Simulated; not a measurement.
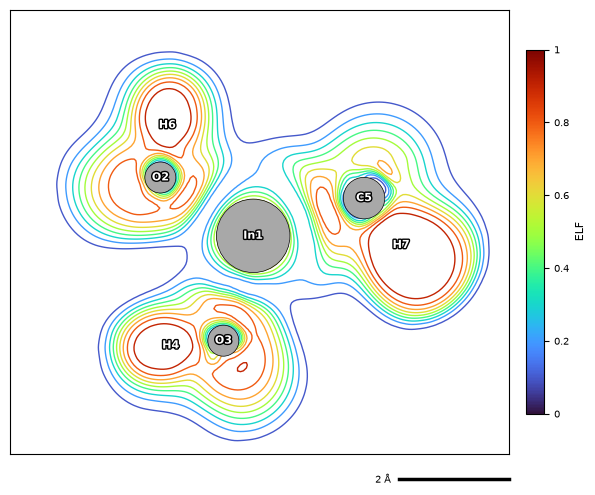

*CH₅InO₂. Electron localisation function on the plane of atoms In1, O3 and H4. Grey discs cover the atomic cores.*

The reactant side of a reaction path; geometry: PBE0-D4/def2-TZVP; core potentials replace the inner electrons of In.

Theory: RKS PBE0-D4/def2-TZVPP.

```yaml
atoms:
  - { symbol: In, position_ang: [0.0527, -0.4760, 0.1132] }
  - { symbol: O, position_ang: [1.4644, -0.9372, 1.4416] }
  - { symbol: O, position_ang: [-0.7982, -2.1876, -0.4066] }
  - { symbol: H, position_ang: [-0.3980, -2.9282, 0.0565] }
  - { symbol: C, position_ang: [-0.4992, 1.4323, -0.6485] }
  - { symbol: H, position_ang: [1.9572, -0.1852, 1.7762] }
  - { symbol: H, position_ang: [-1.2878, 1.3119, -1.3896] }
  - { symbol: H, position_ang: [0.3662, 1.9085, -1.1091] }
  - { symbol: H, position_ang: [-0.8573, 2.0615, 0.1662] }
```

Q: Read the bonding off the picture.

A: The plane passes through In, O, H and C nuclei. In–O (1.98 Å): the ELF peaks at about 0.85 in the valence shell of O, 0.6 Å from its nucleus, and drops to about 0.15 between the two atoms. C–In (2.13 Å): the ELF peaks at about 0.90 in the valence shell of C, 0.7 Å from its nucleus, and drops to about 0.20 between the two atoms. O–H (0.96 Å): the ELF climbs to about 1 towards the hydrogen, as it does in any bond to H (a covalent bond by its length). C–H (1.09 Å): the ELF climbs to about 1 towards the hydrogen; an ordinary covalent bond to hydrogen. The ELF also peaks beside O3 and O2, away from the bonds: lone-pair regions.

Time and hardware: the PBE0-D4/def2-TZVPP run behind this (9 atoms in its input) needed 1.5 s (wall time) on 4 threads of Intel Xeon Platinum 8488C. The command was `dft run in.yaml --threads 4 --pin off --events-out ev --progress --plain --max-ram 9574MiB`. The host was shared, and the program was a development build.
